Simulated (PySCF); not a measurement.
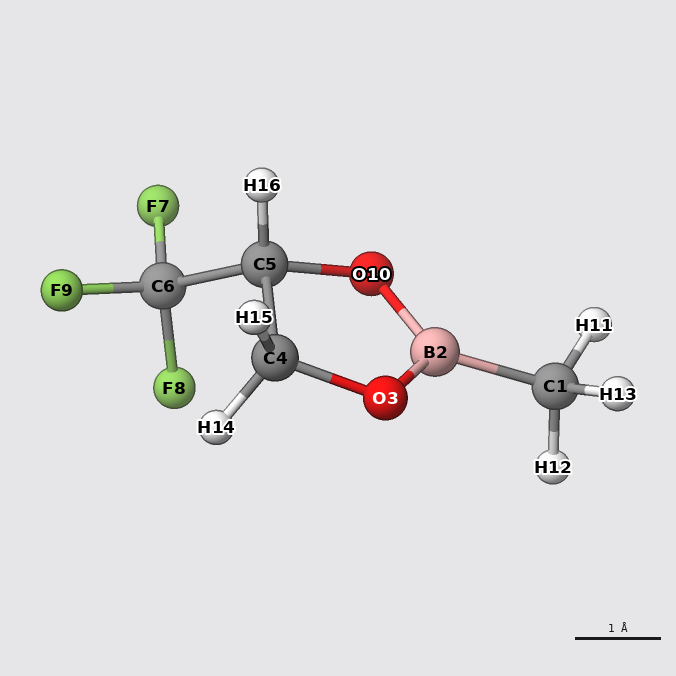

The atoms are numbered. Geometry: a frame of a GFN2-xTB molecular-dynamics simulation, not a minimum.

Which atoms are bonded, and how long are the bonds?

| bond | length (Å) | order |
| --- | --- | --- |
| C1–B2 | 1.553 | single |
| C1–H11 | 1.135 | single |
| C1–H12 | 1.089 | single |
| C1–H13 | 1.089 | single |
| B2–O3 | 1.311 | single |
| B2–O10 | 1.358 | single |
| O3–C4 | 1.395 | single |
| C4–C5 | 1.583 | single |
| C4–H14 | 1.081 | single |
| C4–H15 | 1.082 | single |
| C5–C6 | 1.533 | single |
| C5–O10 | 1.455 | single |
| C5–H16 | 1.082 | single |
| C6–F7 | 1.356 | single |
| C6–F8 | 1.384 | single |
| C6–F9 | 1.325 | single |

The PBE0/pcSseg-1 NMR shielding run behind this (16 atoms in its input) took 88 s of wall time on one thread (processor not recorded).
